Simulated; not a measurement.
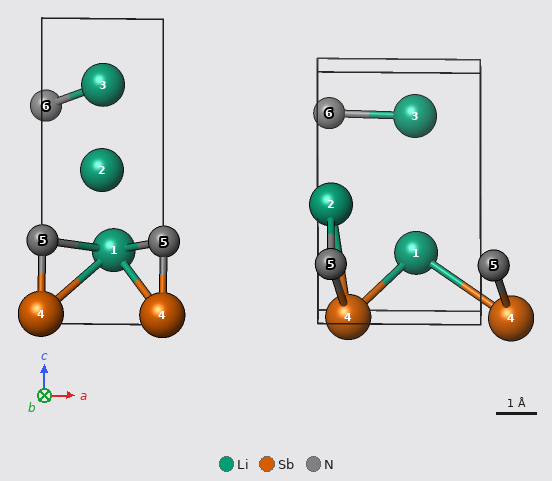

Two geometries of solid Li3SbN2 (built on the Mg3HgAu2-123 type type), drawn at one scale. One is the start of a relaxation, the other its converged end. A ball-and-stick model of the cell of the calculation, seen along the b axis.

Computed with an electronic-structure code, DFT, PBEsol, plane waves, PAW. Settings: plane-wave cutoff 420 eV; k-point mesh 6 × 6 × 2; occupations fermi dirac; smearing width 0.05 eV; no spin polarisation; cell and atoms relaxed; force threshold 0.01 eV/Å; at most 120 steps.

**Which one is relaxed?**

The right one is the relaxed one. Case: shaken. After 39 accepted moves (49 points after the start) the energy has fallen by 529 meV per atom. The largest force component goes from 4.9 to 0.004 eV/Å. The pressure goes from 5.36 to 0.00 GPa. The line search rejected the trial steps at points 9, 12, 19, 24, 27, 33, 47 of the run. The SCF was repeated 3 times at an unchanged geometry on a basis and grid sized afresh for the cell, which shifted the energy by 35.9 meV per atom at most. Li2 moves most relative to the cell: 2.18 Å roughly along [−1 −1 0]. Largest moves by element: Li 2.18 Å, Sb 1.17 Å, N 1.15 Å. The volume changes by +10.0 %, with a 3.058 → 4.102 Å (+34.1 %), b 3.072 → 3.125 Å (+1.7 %), c 7.692 → 6.401 Å (−16.8 %), α 89.5° → 75.5°, γ 90.2° → 90.0°. Among the contacts that change: Li2–Li3 2.158 → 4.253 Å, Li1–N5 2.036 → 3.694 Å, Sb4–N6 3.755 → 2.137 Å, Li3–N6 2.387 → 3.807 Å. New bonds form, among them: Li2–N5 (2.73 → 2.06 Å), Li2–N5 (2.83 → 2.06 Å), Li2–N6 (2.69 → 1.97 Å). Bond angles that change, for instance: N5–Li1–N5 89.6° → 177.7°, Li1–N5–Li1 89.6° → 177.7°, N6–Li3–N6 97.2° → 176.9°. The space group stays P1 (No. 1). Cost: 2.8 min on 2 threads of Arm Neoverse V1 (shared host), peak memory 0.33 GiB.
